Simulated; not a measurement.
# Leakage through MgO between V(100) and V(100): one more thickness

The current through thinner MgO barriers is known. What leaks through 5 layers at 0.25 V?

**Method.** Plane waves with PAW datasets, PBE; a slab with two metal leads whose outer parts are reservoirs, with density and current solved under bias (Landauer, 300 K). The MgO is strained to the lead's lattice, the interfaces are relaxed in a short slab (PBE+D3(BJ)), and bulk layers are laid on.

Results; the value marked ? is to be predicted:

```tsv
layers of MgO	cell length (Å)	drop between the leads' cuts at 0.25 V (V)	current density at 0.25 V (A/m²)
1	61.40	0.216	7.25×10¹³
2	63.45	0.247	4.75×10¹²
3	65.56	0.250	2.42×10¹¹
4	67.64	0.250	1.04×10¹⁰
5	69.72	0.250	?
```

**Fit on the rows shown.**

Deep in a barrier the current should fall by a fixed factor for each layer; the steps shown give 15, 20 and 23 per layer. A straight line through ln J for 2, 3 and 4 layers has the slope −3.063 per layer, a factor of 21; with about 2.09 Å per layer that is β = 1.5 Å⁻¹. Then J = exp(35.344 − 3.063 × 5). Predicted: 5.00×10⁸ A/m².

What the run gave:

7.88×10⁸ A/m², so the prediction is 37 % too low. From 4 to 5 layers the current falls by 13 per layer, against the fitted 21. The steps are uneven, so one factor describes this series only roughly.

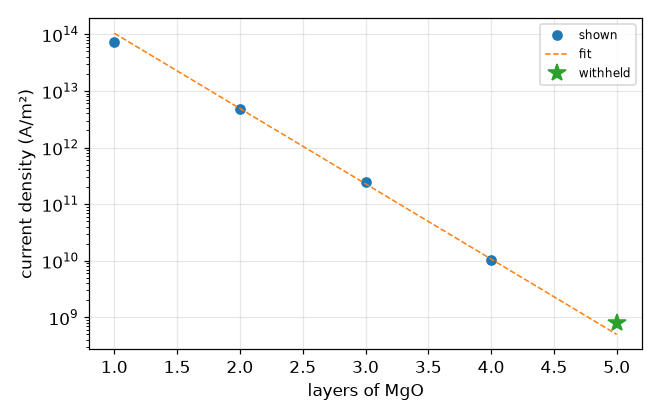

Current density against thickness.

Caveats: On every other k-point the currents of these runs, at any bias, move by up to 32 %. A semilocal functional makes the barrier's gap too small; each thickness has its own relaxed interfaces.

Wall times in the study that this comes from, which may hold more runs than are used here (cutoff 420 eV), on shared hosts:

| run | level | formula | atoms | k-mesh | hardware | wall time |
| --- | --- | --- | --- | --- | --- | --- |
| relaxation of atoms | PBE+D3(BJ) | Mg5V8O5 | 18 | 8×8×1 | 4 threads of Arm Neoverse V2 | 2.4 min |
| SCF and current under bias | PBE | Mg5V31O5 | 41 | 6×6×1 | 4 threads of Arm Neoverse V2 | 32 min |
| relaxation of atoms | PBE+D3(BJ) | Mg3V8O3 | 14 | 8×8×1 | 4 threads of Intel Xeon Platinum 8375C at 2.90GHz (Ice Lake) | 74 s |
| SCF and current under bias | PBE | Mg3V31O3 | 37 | 6×6×1 | 4 threads of Intel Xeon Platinum 8375C at 2.90GHz (Ice Lake) | 21 min |
| relaxation of atoms | PBE+D3(BJ) | MgV2O | 16 | 8×8×1 | 4 threads of Intel Xeon Platinum 8375C at 2.90GHz (Ice Lake) | 1.8 min |
| SCF and current under bias | PBE | Mg4V31O4 | 39 | 6×6×1 | 4 threads of Intel Xeon Platinum 8375C at 2.90GHz (Ice Lake) | 23 min |
| relaxation of atoms | PBE+D3(BJ) | MgV8O | 10 | 8×8×1 | 4 threads of Arm Neoverse V1 | 93 s |
| SCF and current under bias | PBE | MgV31O | 33 | 6×6×1 | 4 threads of Arm Neoverse V1 | 37 min |
| relaxation of atoms | PBE+D3(BJ) | MgV4O | 12 | 8×8×1 | 4 threads of Arm Neoverse V1 | 1.7 min |
| SCF and current under bias | PBE | Mg2V31O2 | 35 | 6×6×1 | 4 threads of Arm Neoverse V1 | 40 min |

[Logs are printed without paths, hosts, clocks, repeated set-up lines and the standing remarks that a program may print on its own settings, such as how far it seeks lower states.]
